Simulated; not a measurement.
ZnPd₄F₃

The calculation's input:

```
crystal:
  lattice:
    - [4.465903961, 0.0, 0.0]
    - [0.0, 4.465903961, 0.0]
    - [0.0, 0.0, 5.7225530132]
  atoms:
    - { symbol: Zn, position: [0.0, 0.0, 0.5] }
    - { symbol: Pd, position: [0.0, 0.5, 0.7443985885] }
    - { symbol: Pd, position: [0.5, 0.0, 0.7443985885] }
    - { symbol: Pd, position: [0.0, 0.5, 0.2556014115] }
    - { symbol: Pd, position: [0.5, 0.0, 0.2556014115] }
    - { symbol: F, position: [0.0, 0.0, 0.0] }
    - { symbol: F, position: [0.5, 0.5, 0.7608119201] }
    - { symbol: F, position: [0.5, 0.5, 0.2391880799] }
basis:
  ecutwfc: 420
kpoints:
  mp_grid: { grid: [8, 8, 6] }
hamiltonian:
  xc: pbe
scf:
  occupations: { method: gaussian, width: 0.1 }
output:
  forces: true
  stress: true
  eigenvalues: true
  write_density: true
  write_potential: true
  elf: true
  volumetric_format: npy
relax:
  adjacent_minimum: "off"
  f_tol: 0.01
  max_steps: 80
  cell: { stress_tol: 0.05 }
```

Command:

```sh
dft run input.yaml --threads 1 --pin off --max-ram 2560MiB --backend cpu --events-out ev --progress --plain --runs-dir out
```

Below, planes, directions and counts refer to the conventional cell (a = 4.47 Å, b = 4.47 Å, c = 5.70 Å, α = 90.00°, β = 90.00°, γ = 90.00°).

The fields are those of the relaxed geometry.

Space group P4/mmm; a cell that goes back to a database of computed crystals (as listed there, or changed since), not necessarily the ambient phase; a generated structure, not necessarily the stable one; computed without spin polarisation.

Theory: DFT PBE, scalar-relativistic, plane waves, PAW.

What can the converged valence pseudo-density and electron localisation function tell about the bonding?

Answer. Pd–F (2.24 Å): ρ at the midpoint is about 0.39 e/Å³; the ELF is about 0.10 at the midpoint; no shared electron pair shows on this line.

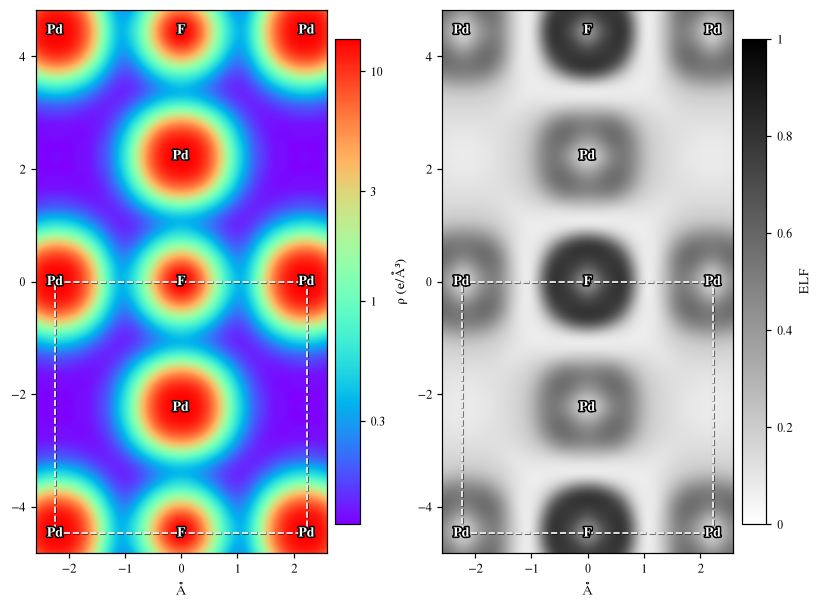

Computed valence pseudo-density and electron localisation function on the (001) plane of the conventional cell, in this order. 

Time and hardware: the PBE cell relaxation behind this (8 atoms in its input) took 1.7 min on one thread of Intel Xeon 6975P-C (Granite Rapids), with a peak memory of 0.66 GiB. The host was shared, so the time is rough. The program was a development build.
